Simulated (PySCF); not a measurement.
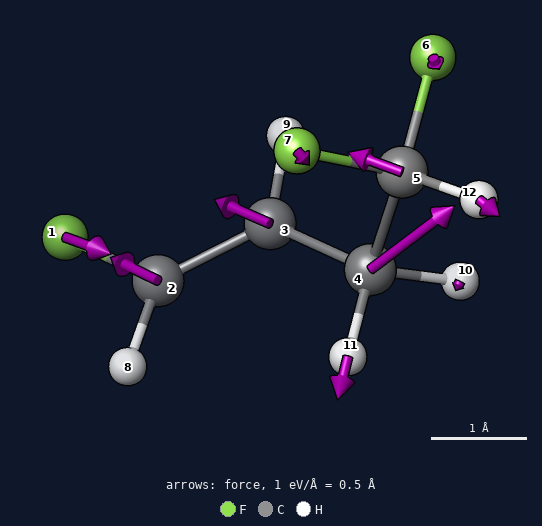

Starting geometry of C4H5F3 with the computed forces as purple arrows. Style: ball-and-stick. Shown from a free direction.

The start comes from GFN2-xTB. Its atoms were then displaced at random by about 0.01 Å.

All numbers below come from PBE0-D3(BJ)/def2-SVP geometry optimisation, gas phase in PySCF. 

> Is this structure relaxed? If not, where do the atoms go?

It isn't relaxed: the largest force vector, on C4, is 2.48 eV/Å. The final displacements have little in common with the starting forces (cosine between the two patterns 0.29). F6 moves most after the best rigid fit: 0.090 Å. Largest moves by element: F 0.090 Å, H 0.089 Å, C 0.060 Å. Some distances before and after: C3–C4 1.448 → 1.493 Å, F1–C2 1.365 → 1.328 Å, C4–C5 1.545 → 1.513 Å, C4–H11 1.073 → 1.101 Å. Among the angles between lasting bonds that change: C3–C4–H11 113.9° → 111.1°, C4–C5–H12 114.9° → 112.4°, H10–C4–H11 109.4° → 107.0°. Over 7 geometry steps the energy falls by 12.3 kJ/mol. The run took 35 s on 1 thread of Arm Neoverse V2 (shared host).
